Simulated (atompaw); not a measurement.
# Pseudopotential generation for Gd: PAW (atompaw), PBE

Aim: build the potential from the settings below, then test how well it stands in for the atom: scattering, ghost states and the plane-wave cutoff that it needs.

The numbers are computed with atompaw 4.2.0.5 (PBE, scalar-relativistic, spin-unpolarised reference atom).

### Step 1. The design

Typed settings, in words:

| Item | Value |
| --- | --- |
| element | gadolinium (Gd, Z = 64) |
| type | PAW |
| frozen core | [Kr] 4d10 |
| valence charge | 18 |
| reference configuration | 4f7 5s2 5p6 5d1 6s2 6p0 |
| partial waves | 5s (bound): rc 2.05 bohr; 6s (bound): rc 2.05 bohr; 5p (bound): rc 1.65 bohr; 6p (bound, empty): rc 2.40 bohr; 5d (bound): rc 2.25 bohr; 5d channel at 2.5 Ry: rc 2.25 bohr; 4f (bound): rc 1.45 bohr; 4f channel at 0.05 Ry: rc 1.45 bohr |
| local potential | bessel scheme, radius 2.00 bohr |
| core correction | smooth core density matched at 1.80 bohr |
| augmentation charge | besselshape compensation charge, radius 2.05 bohr; PAW radius 2.40 bohr; waves and projectors: custom polynom gramschmidtortho |

### Step 2. Generating the potential

The input, Gd.input:

```
Gd 64
GGA-PBE scalarrelativistic loggrid 2001 logderivrange -6 5 276
6 6 5 4 0 0
6 1 0
5 2 1
4 3 7
0 0 0
c
c
c
c
v
v
c
c
c
v
v
c
c
v
v
3
2.40 2.05 2.00 1.80
n
n
y
2.5
n
y
0.05
n
custom polynom gramschmidtortho besselshape
bessel
2.05
2.05
1.65
2.40
2.25
2.25
1.45
1.45
PWSCFOUT
UPFDX 0.0125d0 UPFXMIN -7.d0 UPFZMESH 64.d0
END
```

On the command line:

```console
$ atompaw < Gd.input > Gd.log
```

Output in the file Gd (summary file):

```text
 Completed calculations for Gd (AE)

 Exchange-correlation type: GGA, Perdew-Burke-Ernzerhof

 Radial integration grid is logarithmic 
 r0 =   1.0575335E-04 h =   6.7682145E-03   n =      2001 rmax =   8.0000000E+01

 Scalar relativistic calculation

 AEatom converged in  39 iterations
   nz     =  64.00
   delta  =       3.919645414717E-17

 All Electron Orbital energies:         
  n  l      occupancy      energy
  1  0      2.0000000E+00 -3.6826467E+03
  2  0      2.0000000E+00 -6.0805217E+02
  3  0      2.0000000E+00 -1.3480097E+02
  4  0      2.0000000E+00 -2.7153185E+01
  5  0      2.0000000E+00 -3.6558803E+00
  6  0      2.0000000E+00 -3.0325986E-01
  2  1      6.0000000E+00 -5.4106294E+02
  3  1      6.0000000E+00 -1.1405194E+02
  4  1      6.0000000E+00 -2.0314484E+01
  5  1      6.0000000E+00 -2.0039072E+00
  6  1      0.0000000E+00 -9.7960893E-02
  3  2      1.0000000E+01 -8.6676968E+01
  4  2      1.0000000E+01 -1.0857058E+01
  5  2      1.0000000E+00 -1.8617180E-01
  4  3      7.0000000E+00 -6.3920448E-01

 Total energy
   Total                    :   -22542.23965848426815

 ---
 Completed calculations for Gd (SC)

 Exchange-correlation type: GGA, Perdew-Burke-Ernzerhof

 Radial integration grid is logarithmic 
 r0 =   1.0575335E-04 h =   6.7682145E-03   n =      2001 rmax =   8.0000000E+01

 Scalar relativistic calculation

 SCatom converged in   4 iterations
   nz     =  64.00
   delta  =       5.314361410172E-15

 Valence Electron Orbital energies:         
  n  l      occupancy      energy
   5  0      2.0000000E+00 -3.6558803E+00
   6  0      2.0000000E+00 -3.0325986E-01
   5  1      6.0000000E+00 -2.0039072E+00
   6  1      0.0000000E+00 -9.7960895E-02
   5  2      1.0000000E+00 -1.8617180E-01
   4  3      7.0000000E+00 -6.3920448E-01

 Total energy
   Total                    :   -22542.23965848020453
   Valence                  :     -682.95509505332780

 PAW parameters: 
       lmax =            3
         rc =    2.4013925716852662     
        irc =         1483
   rc_shape =    2.0551985389842891     
    rc_vloc =    2.0003020333123285     
    rc_core =    1.8071830716446597     
   Vloc: truncated form - Vps(r)=A.sin(qr)/r for r<rc
   Projector type: polynomial pseudization + Gram-Schmidt ortho.
   Bessel compensation charge shape zeroed at   2.0552E+00

 Number of basis functions     8
 No.   n  nodes  l      Energy         Cp coeff         Occ
  1    5    4    0   -0.3655880E+01  0.1000000E+01  0.2000000E+01
  2    6    5    0   -0.3032599E+00  0.2039498E+00  0.2000000E+01
  3    5    3    1   -0.2003907E+01  0.1000000E+01  0.6000000E+01
  4    6    4    1   -0.9796090E-01 -0.4727837E+00  0.0000000E+00
  5    5    2    2   -0.1861718E+00  0.1000000E+01  0.1000000E+01
  6  999    3    2    0.2500000E+01 -0.1272388E+00  0.0000000E+00
  7    4    0    3   -0.6392045E+00  0.1000000E+01  0.7000000E+01
  8  999    1    3    0.5000000E-01  0.2802487E-01  0.0000000E+00

 Eigenvalues of overlap operator (in the basis of projectors):
    1        2.94769002E-01
    2        7.03827745E-01
    3        8.84328785E-01
    4        9.48596764E-01
    5        4.81312205E+00
    6        1.15986727E+01
    7        3.68177546E+01
    8        3.16593671E+02

 Orbital leakage outside PAW augmentation regions
   orb  is_core?  %out_of_sphere
   1 0    T           0.00
   2 0    T           0.00
   3 0    T           0.00
   4 0    T           0.00
   5 0    F           2.16
   6 0    F          90.42
   2 1    T           0.00
   3 1    T           0.00
   4 1    T           0.00
   5 1    F           7.70
   6 1    F          97.03
   3 2    T          -0.00
   4 2    T           0.00
   5 2    F          54.99
   4 3    F           1.42

 Summary of PAW energies
   Total valence energy     :   -682.95508888283132
   Smooth energy            :    101.97508656204120
   One center               :   -784.93017544487248
   Smooth kinetic           :     54.83502728516839
   Vloc energy              :     33.90043921471938
   Smooth exch-corr         :    -16.50800219954042
   One-center xc            :   -480.51394703983794
```

It took 9.8 s on 1 thread of Intel Xeon 6975P-C, shared host.

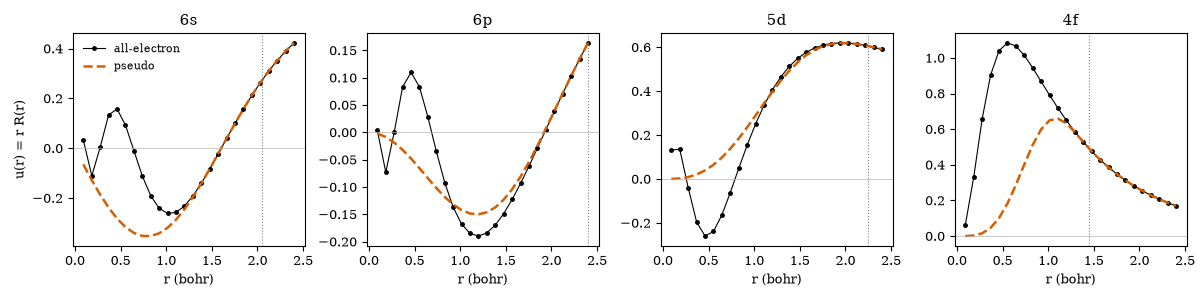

All-electron and pseudo partial waves (6s, 6p, 5d, 4f), with the matching radii dotted. The curves join 26 sampled radii, too few to resolve the innermost nodes.

### Step 3. Logarithmic derivatives

Taken from the files of the generation run. The phase is arctan(r·u′/u) with u = r·R, unwrapped, with energies in Ry. A pole is an energy at which the radial function vanishes at the test radius. The pseudo phase is shifted by a multiple of π to meet the all-electron one at the reference energy. Levels narrower than the energy grid can be missing from the poles. The last column is the largest difference on the grid between −1 and +1 Ry.

| channel | radius (bohr) | reference (Ry) | poles AE | poles PS | window around the reference with phases within 0.05 rad (Ry) | largest difference near zero (rad) |
| --- | --- | --- | --- | --- | --- | --- |
| s | 2.40 | -0.30 | -3.41 | -3.41 | the whole range | 0.001 |
| p | 2.40 | -0.10 | -1.47 | -1.47 | the whole range | 0.000 |
| d | 2.40 | -0.19 | 1.43 | 1.43 | the whole range | 0.000 |
| f | 2.40 | -0.64 | -0.57 | -0.57 | the whole range | 0.001 |

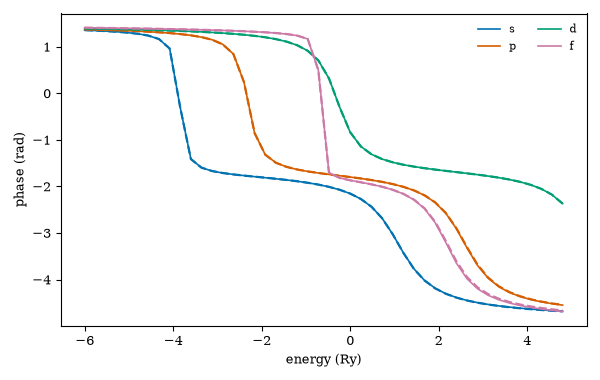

All-electron (solid) and pseudo (dashed) phases against energy.

### Step 4. Cutoff and ghost test in a Bessel basis

This step uses the generator's waves and projectors in a separate script. Basis: spherical Bessel functions vanishing at 20 bohr, q² up to the cutoff; potential fixed at the reference.

All-electron valence levels (Ry): 5s -3.6559, 6s -0.3033, 5p -2.0039, 6p -0.0980, 5d -0.1862, 4f -0.6392. The lowest levels of each channel (Ry) by cutoff; the last column sums, over occupied levels, occupation times the distance from the level at 400 Ry. A positive value at high cutoff is not a bound level.

```tsv
cutoff (Ry)	s #1	s #2	p #1	p #2	d #1	f #1	Σ f·Δε (mRy)
8	-3.6392	-0.2999	-1.7761	-0.0920	-0.1388	0.0957	6598.3
15	-3.6554	-0.3031	-2.0015	-0.0978	-0.1849	0.0957	5160.9
30	-3.6559	-0.3033	-2.0036	-0.0979	-0.1861	-0.1124	3689.6
45	-3.6559	-0.3033	-2.0038	-0.0979	-0.1862	-0.6074	223.0
60	-3.6559	-0.3033	-2.0039	-0.0979	-0.1862	-0.6340	36.4
90	-3.6559	-0.3033	-2.0039	-0.0979	-0.1862	-0.6380	8.5
140	-3.6559	-0.3033	-2.0039	-0.0979	-0.1862	-0.6391	1.0
160	-3.6559	-0.3033	-2.0039	-0.0979	-0.1862	-0.6391	0.3
200	-3.6559	-0.3033	-2.0039	-0.0979	-0.1862	-0.6392	0.1
400	-3.6559	-0.3033	-2.0039	-0.0979	-0.1862	-0.6392	0.0
```

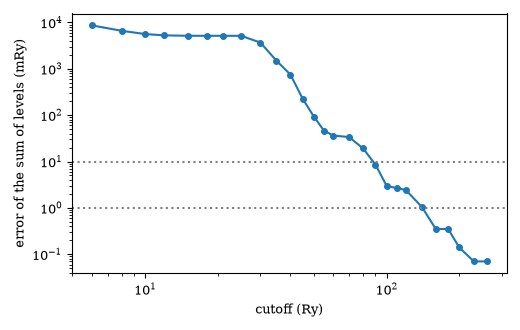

Occupation-weighted error of the valence levels against the cutoff; the dotted lines mark 10 and 1 mRy.

The sum stays within 10 mRy from 90 Ry and within 1 mRy from 160 Ry. The sum leaves out empty levels, which can need more. Ghost test: no level below the all-electron spectrum of its channel (s, p, d, f tested).

### Step 5. Summary of results

| quantity | value |
| --- | --- |
| cutoffs for 10 and 1 mRy, occupied levels | 90 Ry and 160 Ry |
| bound ghosts | none found |
| largest phase difference near zero energy, channels read | 0.001 rad |
| lowest eigenvalue of the overlap (Bessel basis) | 0.253 (s) |
| share of valence orbitals outside the PAW sphere | 5s 2 %, 6s 90 %, 5p 8 %, 6p 97 %, 5d 55 %, 4f 1 % |
| UPF file | written |

In words: The potential is hard: the looser tolerance needs 90 Ry. The slowest occupied level is 4f: taken alone it needs 100 Ry to come within 1 mRy, against 25 Ry for 5p. No bound ghost shows below the valence levels. Near zero energy the phases of the channels with partial waves agree within 0.001 rad.
